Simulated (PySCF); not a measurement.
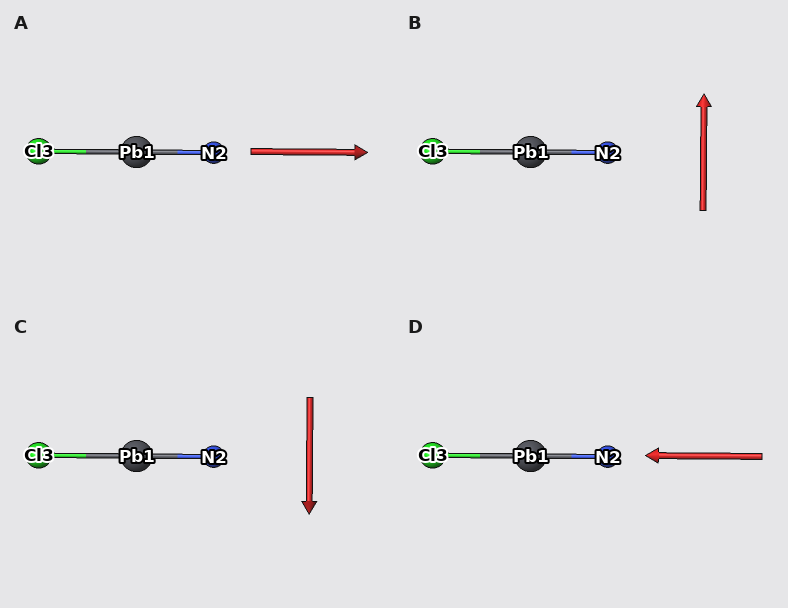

The same molecule four times, each with an arrow. The computed structure is the end point of a PBE0/def2-TZVP with core potentials optimisation. Properties computed with RHF-based HF, Pb def2-TZVP with ECP60, N def2-TZVP, Cl def2-TZVP; scalar-relativistic core potentials; density fitting (PySCF 2.14.0).

### Which arrow points along the dipole moment, from the negative to the positive end?

D. The dipole moment is 2.10 D; it points from the side of N2 to the side of Cl3 (the outermost atoms at the two ends).

The PySCF run behind this (3 atoms in its input) took 62 s of wall time on 4 threads (processor not recorded).
